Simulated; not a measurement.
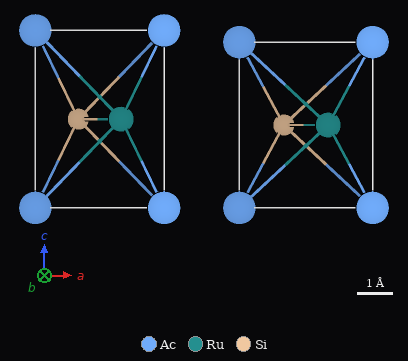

Two geometries of solid AcSiRu (built on the BaPtSb type) (coarse preliminary run), drawn at one scale. One is the start of a relaxation, the other its converged end. A ball-and-stick model of the cell of the calculation, seen along the b axis.

The calculation used DFT LDA, scalar-relativistic, plane waves, PAW. (plane-wave cutoff 600 eV; k-point mesh 6 × 6 × 4; occupations gaussian; smearing width 0.05 eV; no spin polarisation; cell relaxed at fixed volume; force threshold 0.04 eV/Å; at most 40 steps)

**Which one is relaxed?**

The left one is the relaxed one. No atom moves by more than 0.005 Å relative to the cell. The drawn cell changes at constant volume: a = b 4.516 → 4.364 Å (−3.4 %), c 4.864 → 5.209 Å (+7.1 %). Near-neighbour distances that change, for instance: Ru–Si 2.608 → 2.520 Å, Ac–Ru 3.566 → 3.624 Å, Ac–Si 3.566 → 3.624 Å. The space group stays P-6m2 (No. 187). Over 2 accepted moves (3 points after the start) the energy falls by 35.3 meV per atom. All forces vanish by symmetry, so only the cell relaxes. Pressure: −17.19 GPa at the start and −16.25 GPa at the end. The SCF was repeated once at an unchanged geometry on a basis and grid sized afresh for the cell, which shifted the energy by less than 0.05 meV per atom at most. Cost: 18 s on 4 threads of Arm Neoverse N1, with other jobs on the host, peak memory 0.56 GiB.
